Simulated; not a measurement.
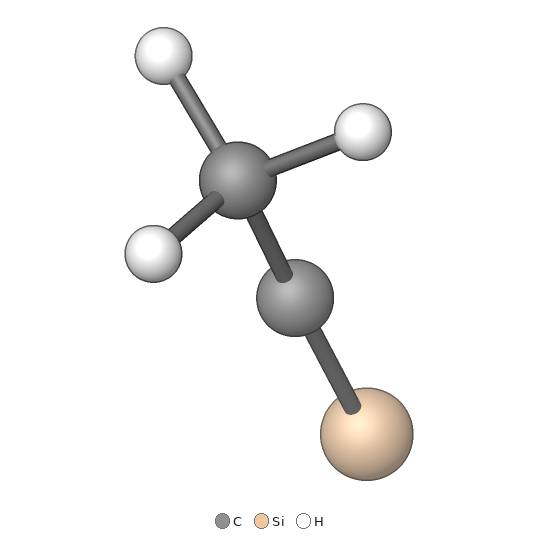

Ball-and-stick drawing of a structure. Every bond is drawn as one stick, whatever its order.

State: neutral, doublet. The computed structure is the end point of a PBE0-D4/def2-TZVP optimisation. No frequency run is at hand to confirm it as a minimum.

Identify the structure.

The molecule is C₂H₃Si. It is an open-shell species. Coordination: 1 C tetrahedral; 1 C linear.

The parts below concern this one geometry. Atoms keep their numbers from picture to picture.

Geometry

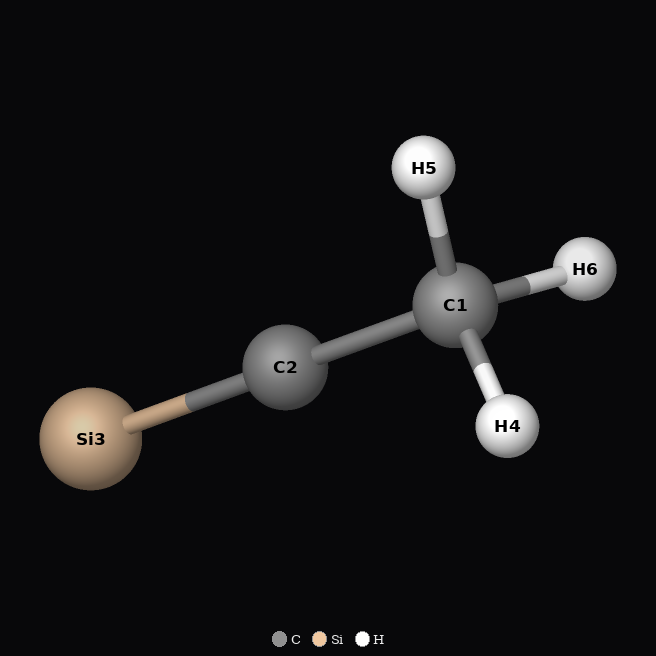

Numbered structure. No frequency run is at hand to confirm it as a minimum.

Which atoms are bonded, and how long are the bonds?

| bond | length (Å) |
| --- | --- |
| C1–C2 | 1.448 |
| C1–H4 | 1.096 |
| C1–H5 | 1.096 |
| C1–H6 | 1.100 |
| C2–Si3 | 1.685 |

Electronic properties

No frequency run is at hand to confirm it as a minimum. Properties computed with UKS PBE0-D4/def2-TZVPP.

Estimate the ⟨S²⟩ of the determinant.

0.757.

Give the HOMO energy (Kohn–Sham orbital) at this level.

−6.06 eV.

Dipole moment

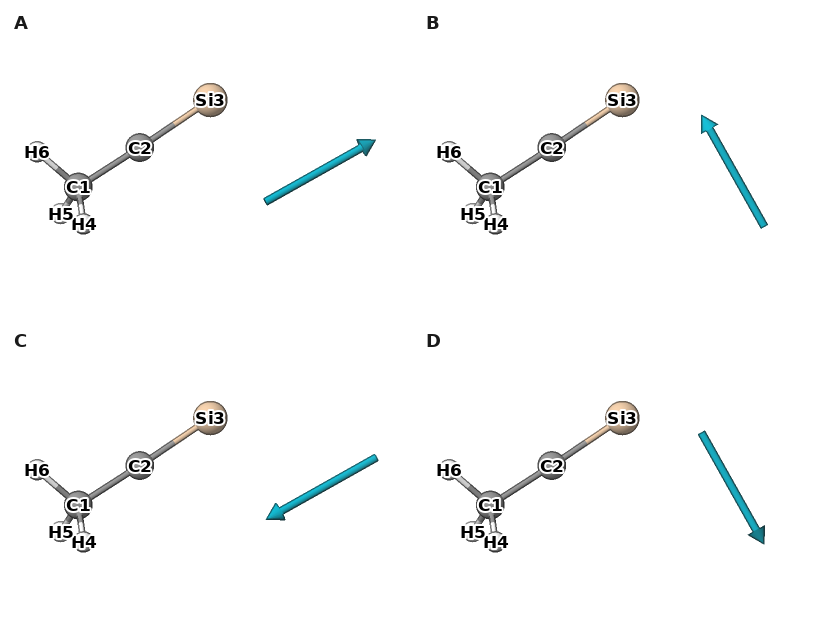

The same molecule four times, each with an arrow. No frequency run is at hand to confirm it as a minimum. Properties computed with UKS PBE0-D4/def2-TZVP.

Which arrow points along the dipole moment, from the negative to the positive end?

C. The dipole moment is 1.50 D; it points from the side of Si3 to the side of H4, H5, H6 (the outermost atoms at the two ends).

Charges

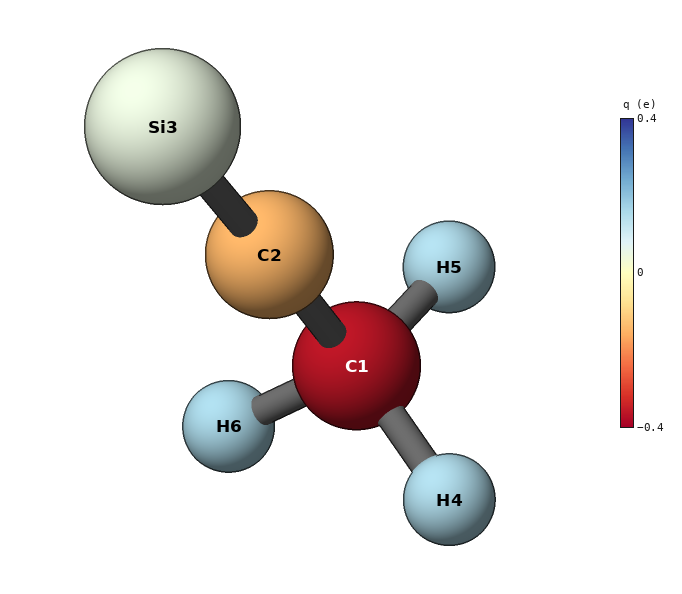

Atoms are coloured by their Mulliken charges. No frequency run is at hand to confirm it as a minimum. Method: UKS PBE0-D4/def2-TZVP.

Which atom carries the highest charge (most positive or least negative)?

H6 (0.16 e).

And the lowest?

C1 (−0.36 e).

List the Mulliken charges.

```tsv
atom	value (e)
C1	−0.36
C2	−0.14
Si3	0.05
H4	0.15
H5	0.15
H6	0.16
```

Mulliken values depend strongly on the basis set and can even reverse the polarity of a bond.

Wall-clock times with 6 atoms in the input: PBE0-D4/def2-TZVPP, 9.5 s; PBE0-D4/def2-TZVP, 43 s. They ran on 2 threads of Arm Neoverse V1. Launch command: `dft run in.yaml --threads 2 --pin off --events-out ev --progress --plain --max-ram 4352MiB`. This isn't a like-for-like benchmark. The hosts were shared, so the times are rough. The program was a development build.
